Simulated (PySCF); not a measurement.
## Electronic structure of CH5F3O3Si2 (SMILES O[SiH](O)O[SiH2]C(F)(F)F) in real space

```xyz
14

O     1.5740    1.2425    1.0255
Si    1.7281   -0.2744    0.4951
O     3.0999   -0.3897   -0.3323
O     0.4584   -0.6339   -0.5042
Si   -0.9757   -0.5318   -1.1830
C    -2.1308    0.1911    0.2195
F    -1.5182    1.1922    0.9083
F    -3.2928    0.7131   -0.2170
F    -2.4632   -0.7261    1.1508
H     0.7493    1.5676    1.3804
H     1.7345   -1.3224    1.4871
H     3.5074    0.3729   -0.7369
H    -0.9975    0.4645   -2.2461
H    -1.4742   -1.8661   -1.4694
```

Geometry: GFN2-xTB.

The calculation used PBE0/pcSseg-1, SCF density, gas phase, non-relativistic (PySCF 2.14.0).

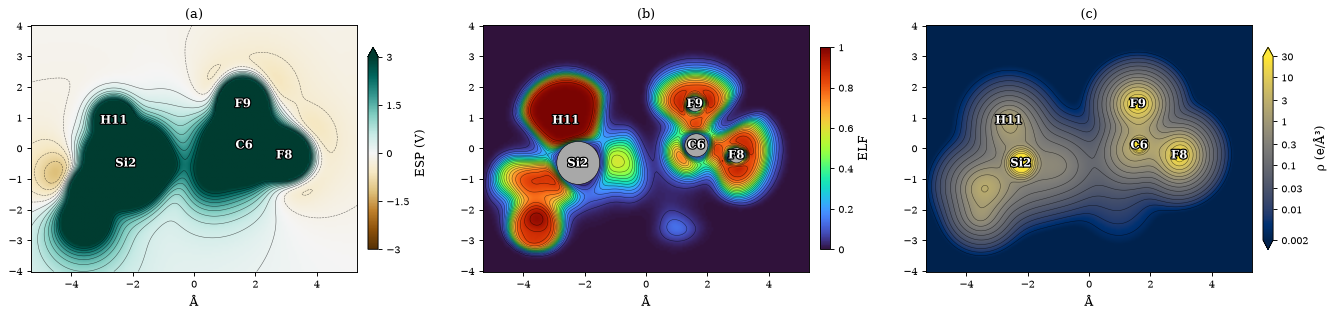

Figure 1. (a) electrostatic potential; (b) electron localisation function; (c) total electron density on the plane of atoms F8, C6 and F9. Grey discs cover the atomic cores in the ELF map.

Q: Describe what can be read from this map.

A: Atoms in the plane: Si, C, F and H.
C–F (1.35 Å): the density is about 2.3 e/Å³ at the midpoint, with its minimum of 1.9 e/Å³ about 0.5 Å from C; the ELF peaks at about 0.85 between the atoms (a shared but strongly polarised pair).
Si–H (1.44 Å): ρ at the midpoint is about 0.87 e/Å³; the ELF climbs to about 1 towards the hydrogen, as it does in any bond to H.
The ELF also peaks beside F8 and F9, away from the bonds: lone-pair regions.
In this plane, outside the dense part of the molecule, the potential is most negative (−1.2 V) near O3, which lies off the plane.

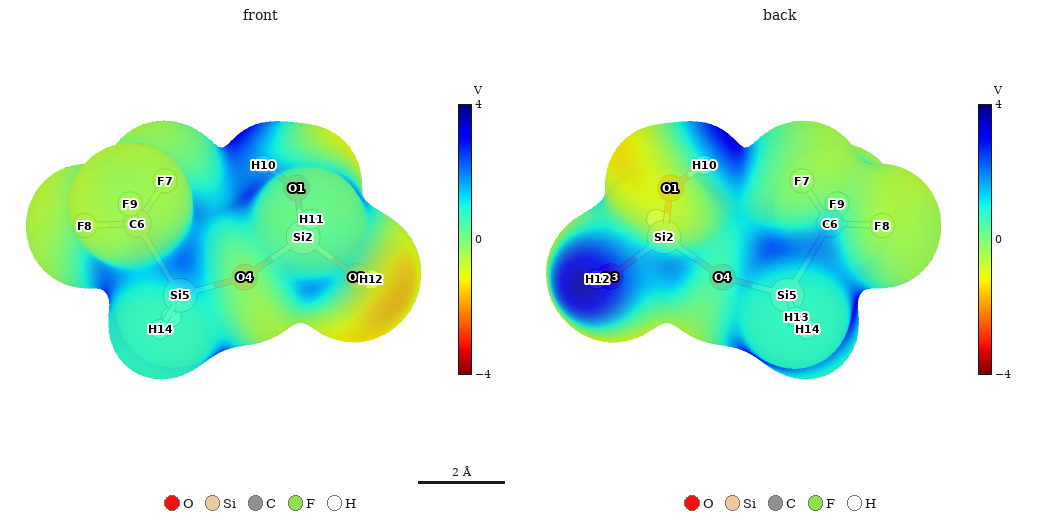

Figure 2. The molecular electrostatic potential painted on the density surface at 0.004 e/bohr³, seen from the front and from behind; the colour scale runs from red (negative) to blue (positive).

Q: Describe the electrostatic potential map.

A: The most negative region (about −1.5 V, or −35 kcal/mol for a unit charge) lies over O3, the most positive (about +3.3 V, or +76 kcal/mol for a unit charge) over H10 and H12. O3 is a likely acceptor of a hydrogen bond.

Run time: the PBE0/pcSseg-1 NMR shielding run behind this (14 atoms in its input) took 47 s of wall time on one thread of Arm Neoverse V1, with a peak memory of 0.83 GiB. The host was shared, so the time is rough.
